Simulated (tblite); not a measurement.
## Nudged elastic band, with input and output: C₅H₆ClNO

The run: nudged elastic band of C₅H₆ClNO. Method and program: GFN2-xTB climbing-image nudged elastic band, gas phase (tblite 0.8.0).

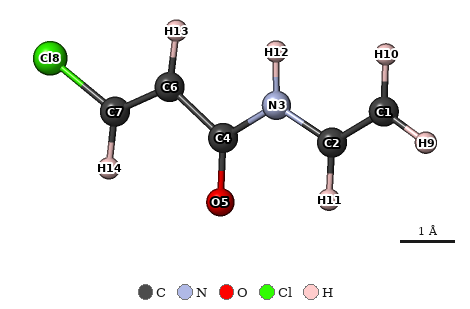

*The structure as given in the input (ball-and-stick view, seen at a tilt; atoms are numbered from 1 in the order of the input).*

### Input
```
{"job": {"xc": "GFN2-xTB", "basis": "xTB", "kind": "neb"}, "charge": 0, "multiplicity": 1}
C     -2.983940     0.344777    -0.547191
C     -1.836814    -0.315501    -0.584494
N     -0.625921     0.223311    -0.182526
C      0.554247    -0.467116    -0.225906
O      0.634153    -1.611209    -0.622297
C      1.713729     0.318473     0.255261
C      2.922547    -0.234091     0.265033
Cl     4.326307     0.571451     0.793591
H     -3.898465    -0.114604    -0.869627
H     -3.046675     1.361069    -0.195224
H     -1.749396    -1.334020    -0.932657
H     -0.635297     1.175106     0.155937
H      1.550076     1.331615     0.590201
H      3.074771    -1.249732    -0.072237
```

The first line tells a small driver script what to run in tblite; the rest is the geometry in Å.

Machine: 1 CPU thread, shared host.

Launch command:
```bash
OMP_NUM_THREADS=1 python <driver script> task.json out
```

### Log
```
image   E - E0 / eV
  0       0.0000
  1       0.1236
  2       0.4816
  3       0.7435
  4       0.3767
  5       0.0961
  6       0.0469
```

### Summary

- outcome: converged
- forward barrier: 0.744 eV
- wall time: 4.1 s
- peak memory: 0.19 GiB

Hardware: one thread of Arm Neoverse N1. The machine was shared with other jobs.
